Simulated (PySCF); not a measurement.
**C₅H₃F₃N₂: density, localisation and related maps**

Input file:

```
{"job": {"kind": "uv", "xc": "CAM-B3LYP", "basis": "def2-SVPD", "nstates": 8, "ntriplets": 3}, "charge": 0, "multiplicity": 1}
F      2.608286     0.023414     1.330733
C      2.166703    -0.174917     0.077887
F      2.597945    -1.381468    -0.299207
F      2.782880     0.721405    -0.696246
C      0.656398    -0.055365     0.008418
N     -0.031790    -1.154600     0.250791
C     -1.349917    -1.046799     0.205866
C     -1.977392     0.158352    -0.079174
C     -1.146832     1.246969    -0.307744
N      0.171524     1.141065    -0.263094
H     -1.901731    -1.955021     0.405521
H     -3.050218     0.244594    -0.119287
H     -1.530244     2.232858    -0.532194
```

Launched as:

```sh
OMP_NUM_THREADS=1 python probes_run.py task.json out
```

Geometry: GFN2-xTB.

Theory: PySCF, CAM-B3LYP/def2-SVPD, SCF density, gas phase.

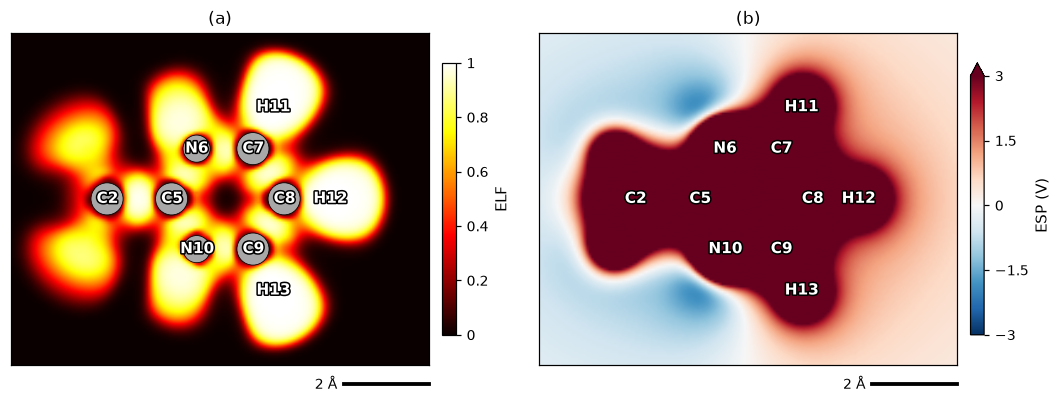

Figure 1. (a) electron localisation function; (b) molecular electrostatic potential on the plane of atoms N10, C9 and H13. Grey discs cover the atomic cores in the ELF map.

Read the bonding off the picture.

Answer. Atoms in the plane: C, N and H.
C–N (1.32 Å): the ELF peaks at about 0.90 between the atoms: localised, covalent bonding.
C–C (1.39 Å): the ELF peaks at about 0.95 between the atoms: a covalent bond.
C–H (1.08 Å): the ELF climbs to about 1 towards the hydrogen, as it does in any bond to H: a covalent bond by its length.
C–C (1.52 Å): the ELF peaks at about 1 between the atoms: a shared electron pair.
The ELF also peaks beside N10, F4, F3 and N6, away from the bonds: lone-pair regions.
In this plane, outside the dense part of the molecule, the potential is most negative (−1.9 V) near N6 and N10.

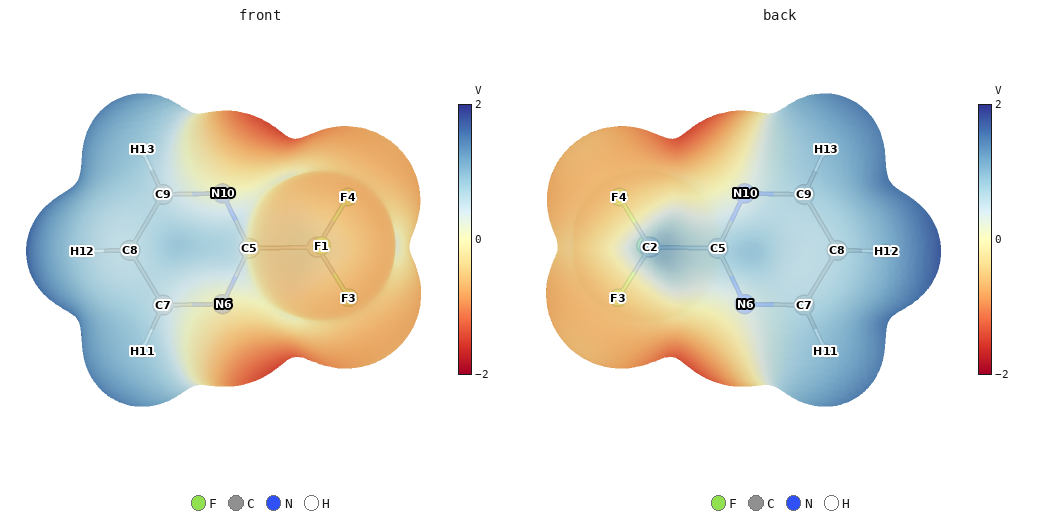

Figure 2. The molecular electrostatic potential painted on the density surface at 0.002 e/bohr³, seen from the front and from behind; the colour scale runs from red (negative) to blue (positive).

Where is the surface potential most negative and most positive?

Answer. The most negative region (about −1.4 V) lies over N6 and N10, the most positive (about +1.7 V) over H12.

What dipole moment does the calculation give?

Answer. Its dipole moment is 5.20 D.

Run time: the TDDFT CAM-B3LYP/def2-SVPD run behind this (13 atoms in its input) took 63 s of wall time on one thread of Arm Neoverse V1, with a peak memory of 1 GiB. The host was shared with other jobs, which can slow a run.
